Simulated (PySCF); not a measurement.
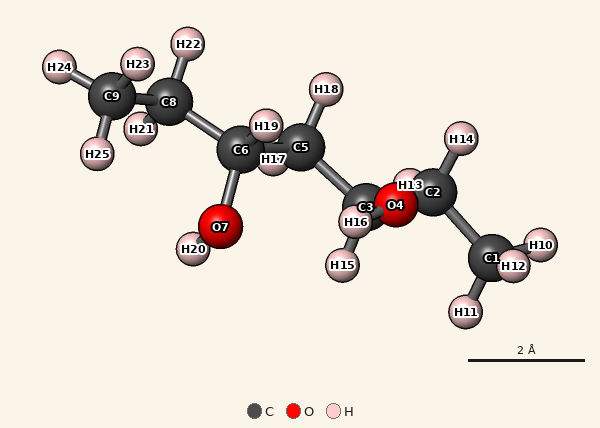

**Figure 1.** The input geometry (ball-and-stick view, seen at a tilt; atoms are numbered from 1 in the order of the input). Bond lengths as drawn: C–C 1.52 to 1.54 Å, C–H 1.09 to 1.10 Å, C–O 1.41 Å and H–O 0.96 Å.

## Run report: C$_{7}$H$_{16}$O$_{2}$, NMR shielding calculation

- system: C$_{7}$H$_{16}$O$_{2}$
- method: GIAO LDA/pcSseg-1 NMR shielding, non-relativistic, IEF-PCM chloroform (PySCF 2.14.0)

The geometry comes from this level: GFN2-xTB. Figures and captions count atoms from 1; the log counts them from 0 in places.

## Log
```
coarse grid: 19696 points
cycle   1  E = -422.7300768924  dE =  6.999e-01  |g| = 1.132e+00  |ddm| = 4.271e+00
cycle   2  E = -422.1850520759  dE =  5.450e-01  |g| = 1.999e+00  |ddm| = 3.054e+00
cycle   3  E = -422.9873973669  dE = -8.023e-01  |g| = 2.287e-01  |ddm| = 2.312e+00
cycle   4  E = -422.9969774724  dE = -9.580e-03  |g| = 7.513e-02  |ddm| = 2.439e-01
cycle   5  E = -422.9982684100  dE = -1.291e-03  |g| = 1.109e-02  |ddm| = 7.020e-02
cycle   6  E = -422.9982917490  dE = -2.334e-05  |g| = 3.669e-03  |ddm| = 1.179e-02
cycle   7  E = -422.9982942992  dE = -2.550e-06  |g| = 1.238e-03  |ddm| = 3.512e-03
final grid: 186824 points
cycle   8  E = -423.1165581222  dE = -1.098e-04  |g| = 7.839e-03  |ddm| = 5.258e-02
cycle   9  E = -423.1165383101  dE =  1.981e-05  |g| = 1.205e-02  |ddm| = 1.698e-02
cycle  10  E = -423.1165734814  dE = -3.517e-05  |g| = 8.145e-04  |ddm| = 1.054e-02
cycle  11  E = -423.1165735589  dE = -7.751e-08  |g| = 5.064e-04  |ddm| = 1.023e-03
cycle  12  E = -423.1165736028  dE = -4.396e-08  |g| = 4.036e-05  |ddm| = 3.988e-04
cycle  13  E = -423.1165736031  dE = -3.084e-10  |g| = 1.288e-05  |ddm| = 5.058e-05
```

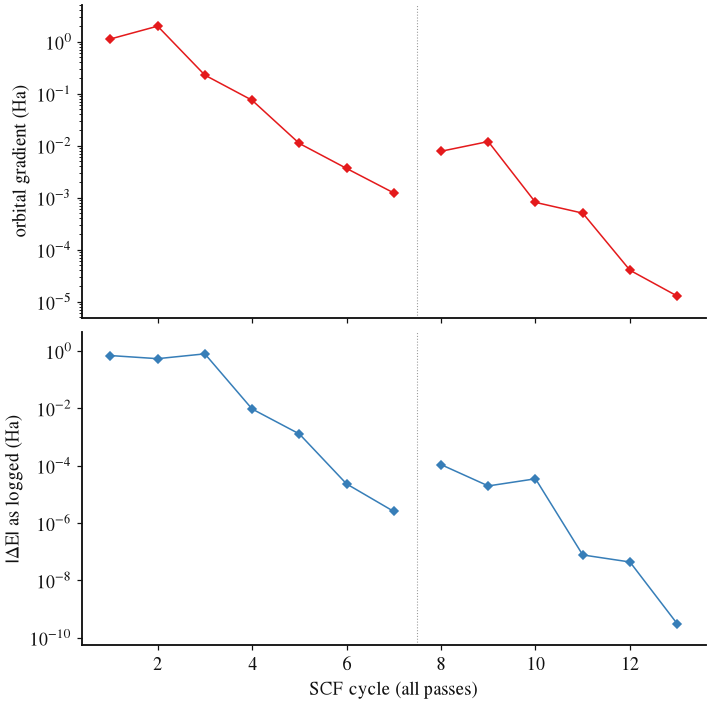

**Figure 2.** Convergence of the self-consistent field: orbital gradient and size of the energy change against the SCF cycle. The dotted line marks the change from a coarse to the final integration grid. The first 7 cycles use a coarse grid, the final grid takes over at cycle 8, and the field converges after 13 cycles in all.

```
converged SCF energy = -423.1165736031

GIAO shielding tensors (ppm)
atom      isotropic    diamagn.    paramagn.     s11        s22        s33       span
  0 C      171.072     245.286     -74.214    154.285    171.363    187.569     33.284
  1 C      147.453     249.236    -101.783    135.303    138.200    168.855     33.552
  2 C      103.462     247.956    -144.494     81.400     99.207    129.778     48.378
  3 O      287.897     393.635    -105.737    250.589    296.761    316.342     65.753
  4 C      127.764     253.619    -125.855     99.706    124.914    158.671     58.965
  5 C      103.380     249.875    -146.495     75.417    100.897    133.824     58.407
  6 O      281.914     393.886    -111.973    228.268    256.286    361.187    132.919
  7 C      144.464     248.804    -104.340    129.520    136.251    167.621     38.101
  8 C      172.085     245.195     -73.110    156.846    171.552    187.859     31.012
  9 H       30.176      25.505       4.671     25.274     27.429     37.826     12.552
 10 H       30.458      28.293       2.165     26.040     28.537     36.797     10.757
 11 H       29.603      28.496       1.108     24.327     29.658     34.825     10.498
 12 H       29.720      31.732      -2.012     24.129     30.700     34.332     10.203
 13 H       29.825      31.704      -1.879     25.387     30.341     33.747      8.359
 14 H       26.936      34.684      -7.748     23.749     27.498     29.560      5.811
 15 H       28.899      34.843      -5.944     18.374     27.866     40.458     22.084
 16 H       29.956      35.572      -5.616     25.400     31.236     33.232      7.832
 17 H       29.660      34.922      -5.262     25.058     30.861     33.060      8.002
 18 H       27.408      34.799      -7.391     24.341     28.255     29.627      5.287
 19 H       31.263      35.456      -4.193     24.747     26.620     42.421     17.674
 20 H       30.150      32.285      -2.135     25.545     30.913     33.991      8.445
 21 H       29.435      31.459      -2.023     24.023     30.081     34.202     10.179
 22 H       30.406      28.023       2.383     25.932     28.264     37.021     11.089
 23 H       30.200      25.545       4.654     25.314     27.460     37.826     12.512
 24 H       29.683      28.643       1.041     24.524     29.947     34.579     10.056
```

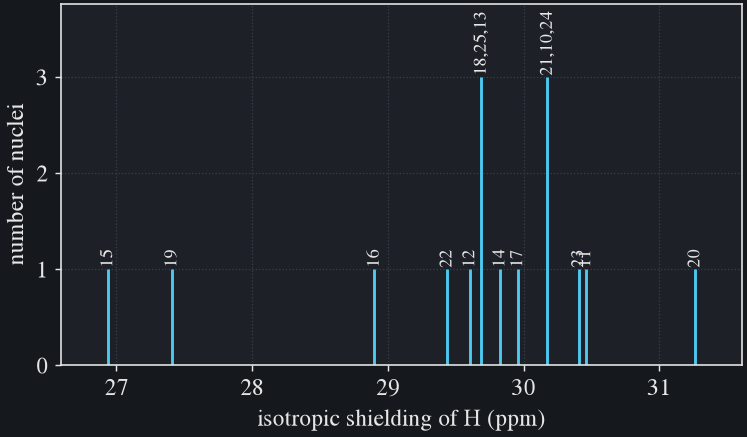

**Figure 3.** Isotropic shieldings of the hydrogen nuclei in this fixed geometry, labelled by atom number; shielding grows to the right, so chemical shift grows to the left. The least shielded is H15 (26.9 ppm), the most shielded H20 (31.3 ppm).

The run was set up as follows.

## Input file
```
{"job": {"xc": "LDA", "basis": "pcSseg-1", "solvent": "chloroform", "kind": "nmr", "pop": false}, "charge": 0, "multiplicity": 1}
C      3.707067    -0.210765    -0.953593
C      2.630703     0.144991     0.063854
C      1.231659    -0.194200    -0.453733
O      1.137231    -1.596840    -0.563909
C      0.149753     0.379679     0.482684
C     -1.250470    -0.172063     0.165056
O     -1.495722    -0.198737    -1.228244
C     -2.330752     0.618862     0.910925
C     -3.711209    -0.000370     0.727109
H      4.695853    -0.013432    -0.546844
H      3.583206     0.373763    -1.863025
H      3.634995    -1.264890    -1.206281
H      2.673098     1.209825     0.300958
H      2.796213    -0.422003     0.980880
H      1.104107     0.257144    -1.451673
H      0.308867    -1.798931    -1.013886
H      0.150121     1.468053     0.385126
H      0.394230     0.126468     1.514814
H     -1.302073    -1.222480     0.472129
H     -1.548201     0.711201    -1.542956
H     -2.336765     1.646807     0.535444
H     -2.073883     0.651547     1.970674
H     -3.750062    -0.984110     1.188679
H     -4.474829     0.626075     1.181450
H     -3.934072    -0.111449    -0.331590
```

The first line tells a small driver script what to run in PySCF; the rest is the geometry in Å.

Command:
```bash
OMP_NUM_THREADS=1 python <driver script> task.json out
```

## Results in brief

| quantity | value |
| --- | --- |
| outcome | converged |
| total energy | −423.116574 hartree |
| HOMO | −6.07 eV |
| LUMO | 0.19 eV |
| dipole moment | 3.10 D |
| isotropic shielding, C | 103.4 to 172.1 ppm |
| isotropic shielding, O | 281.9 to 287.9 ppm |
| isotropic shielding, H | 26.9 to 31.3 ppm |
| hardware | 1 CPU thread, shared host |
| wall time | 40 s |
| peak memory | 1.1 GiB |

Hardware: one thread of Arm Neoverse N1. The machine was shared with other jobs.
